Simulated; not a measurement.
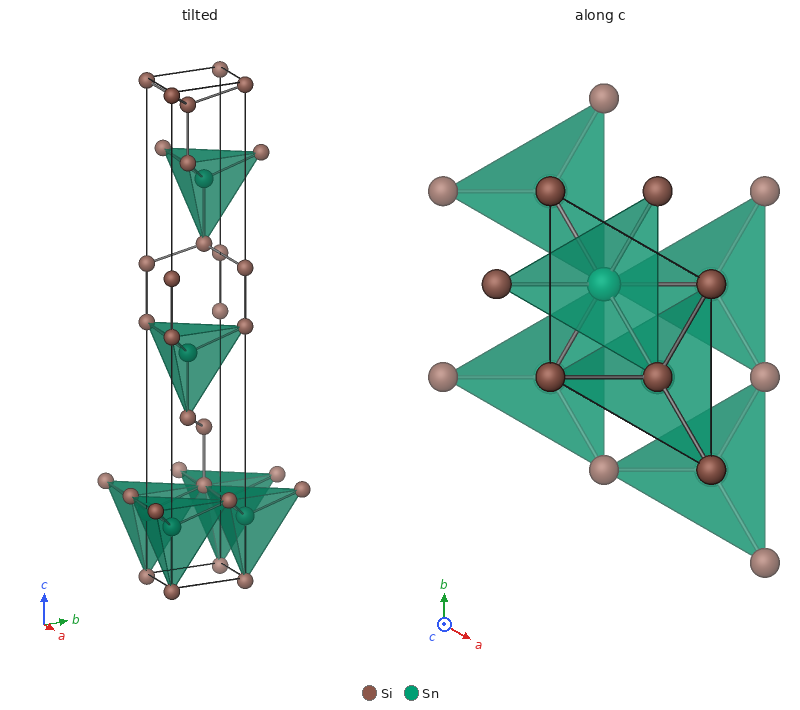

Polyhedral drawing of the structure, looking slightly off an axis and along the c axis. The edges of the conventional unit cell are marked. Some neighbours outside the box are added.

Si₃Sn, space group R3m (No. 160), a = 4.048 Å, b = 4.048 Å, c = 19.901 Å, α = 90.00°, β = 90.00°, γ = 120.00°. The structure was taken from a structure type filled with these elements by a generator (whether the compound takes this form wasn't checked). Earlier steps of the study, as a rule a relaxation of our own, may have changed the cell and positions, so they can lie some per cent off the listed ones. The program was used for an electronic-structure calculation on it.

This one geometry was computed with an electronic-structure code (DFT, plane waves, PAW) at four levels of theory: r2SCAN, PBE with spin-orbit coupling, PBE and PBE0. It was relaxed beforehand with r2SCAN.

**Which level gives the highest pressure at this volume, and what does that say about its equilibrium volume?**

Highest: PBE with spin-orbit coupling (1.4 GPa) and PBE (1.5 GPa), which points to the largest equilibrium volume. Lowest, with the smallest volume: r2SCAN (0.0 GPa) and PBE0 (-0.5 GPa). Levels within 0.5 GPa of each other can't be told apart.

**How does the band gap change with the level of theory?**

PBE with spin-orbit coupling: a gap of 0.09 eV, indirect; PBE: a gap of 0.20 eV, indirect; r2SCAN: a gap of 0.35 eV, indirect; PBE0: a gap of 1.30 eV, indirect.

**Collect the results in a table.**

| level | cutoff (eV) | k-mesh of the run's cell | gap (eV) | pressure (GPa) |
| --- | --- | --- | --- | --- |
| r2SCAN | 500 | 8×8×8 | 0.35 | 0.0 |
| PBE with spin-orbit coupling | 420 | 8×8×8 | 0.09 | 1.4 |
| PBE | 420 | 8×8×8 | 0.20 | 1.5 |
| PBE0 | 420 | 6×6×6 | 1.30 | -0.5 |

Gaps are taken on the k-mesh, the band path or extra points of each run.

Run times: 4 timed runs behind this (inputs of 4 atoms) took 14 s to 8.6 min of wall time each, on 2 threads of Arm Neoverse V1. Of these: PBE band structure, 14 s; r2SCAN single point, 22 s; PBE0 single point, 8.6 min. Launch command: `dft run input.yaml --threads 2 --pin off --max-ram 2211MiB --backend cpu --events-out ev --progress --plain --runs-dir out`. Each time covers all that its run computed. The hosts were shared, so the times are rough. The program was a development build.
